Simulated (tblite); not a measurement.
**Frequency calculation, with input and output: C$_{7}$H$_{16}$NO (charge +1)**

The run: frequency calculation of C$_{7}$H$_{16}$NO, charge +1, SMILES CC(C)=O.CC=[N+](C)C. Method and program: GFN2-xTB harmonic vibrations, gas phase (tblite 0.8.0).

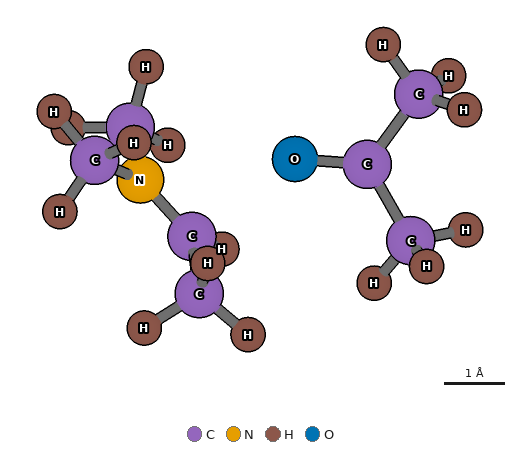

**Figure 1.** The structure (ball-and-stick view, seen at a tilt).

Input
```
{"job": {"kind": "ir", "xc": "GFN2-xTB", "basis": "xTB"}, "charge": 1, "multiplicity": 1}
C      1.758531    -0.684846    -0.302877
C      0.681285     0.322852    -0.332831
N     -0.567739     0.007547    -0.310067
C     -1.000228    -1.343429    -0.038284
C     -1.613560     0.991593    -0.424112
H      2.735839    -0.214833    -0.276654
H      1.699280    -1.301260    -1.202661
H      1.658573    -1.352187     0.551134
H      0.928726     1.344358    -0.589276
H     -2.084545    -1.397659    -0.077681
H     -0.668956    -1.654459     0.953559
H     -0.585687    -2.034478    -0.772847
H     -1.200413     1.980638    -0.605770
H     -2.280782     0.728224    -1.245906
H     -2.193886     1.019200     0.499089
O      0.774673     0.945505     1.803780
C      1.551740     1.535918     2.534242
C      1.189243     1.878701     3.942210
C      2.920980     1.956221     2.102787
H      1.030184     2.954659     4.009387
H      2.002620     1.627583     4.618394
H      0.277119     1.371337     4.245144
H      3.634493     1.218595     2.471074
H      3.006743     2.005969     1.020645
H      3.189489     2.913396     2.540067
```

The first line tells a small driver script what to run in tblite; the rest is the geometry in Å.

Launch command:
```bash
OMP_NUM_THREADS=1 python <driver script> task.json out
```

What the program printed
```
mode    cm-1     km/mol
  1      29.7      2.90
  2      46.0      4.61
  3      61.1      6.17
  4      97.9     17.66
  5     104.2      4.67
  6     112.2      1.99
  7     124.9      6.84
  8     126.0      1.99
  9     146.1     42.46
 10     167.8      2.22
 11     177.2      6.63
 12     270.4     25.77
 13     292.7      0.48
 14     391.2     24.31
 15     423.5      9.36
 16     442.9     32.08
 17     491.2      0.47
 18     544.2     23.56
 19     553.7      6.53
 20     844.6     10.57
 21     848.1      7.16
 22     849.6      6.85
 23     878.4      0.22
 24     942.9      4.60
 25    1005.6     73.28
 26    1027.9      1.29
 27    1044.2      4.15
 28    1046.4     39.86
 29    1062.9      0.38
 30    1065.8      0.11
 31    1100.6     15.36
 32    1108.1      2.27
 33    1152.8     27.45
 34    1222.4     98.92
 35    1226.9     37.58
 36    1325.5      0.59
 37    1363.0     64.03
 38    1370.0     66.53
 39    1380.1     45.70
 40    1403.1     19.79
 41    1405.8     30.33
 42    1425.8      3.63
 43    1431.3     10.42
 44    1434.2     28.42
 45    1438.5     18.60
 46    1441.9     43.31
 47    1444.0     14.32
 48    1449.1      6.65
 49    1453.9     17.04
 50    1456.4      8.55
 51    1463.1      5.25
 52    1657.5    204.19
 53    1706.4    515.74
 54    2984.5      0.21
 55    3007.4      0.16
 56    3007.8      0.58
 57    3008.4      0.75
 58    3012.6      1.01
 59    3019.6      0.43
 60    3021.6      1.00
 61    3033.7      0.83
 62    3042.9      0.96
 63    3054.1      6.92
 64    3060.0      6.52
 65    3060.2      1.01
 66    3062.7      5.89
 67    3065.9      5.47
 68    3072.6      0.59
 69    3084.8      0.85
ZPE 572.287  H(298)-E 611.149  G(298)-E 469.587 kJ/mol  S 474.80 J/(mol K)
```

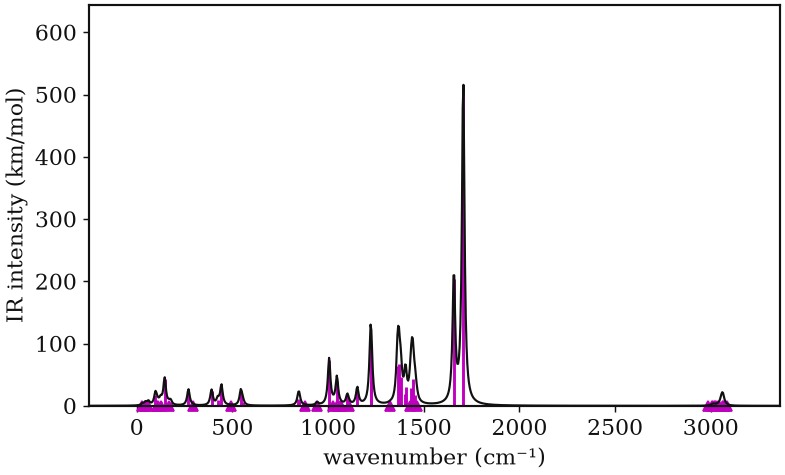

**Figure 2.** Harmonic infrared spectrum, unscaled: sticks (degenerate modes added up, dark ones marked on the axis) with a Lorentzian envelope of 16 cm⁻¹ full width, scaled to the tallest stick. 69 modes from 30 to 3085 cm⁻¹, none imaginary. The strongest line is at 1706 cm⁻¹ (516 km/mol).

Results in brief

- outcome: converged
- total energy: −808.7655 eV
- zero-point energy: 136.7800 kcal/mol
- hardware: 1 CPU thread, shared host
- wall time: 1.2 s
- peak memory: 0.48 GiB

Hardware used: one thread of Arm Neoverse V1. The machine was shared with other jobs.
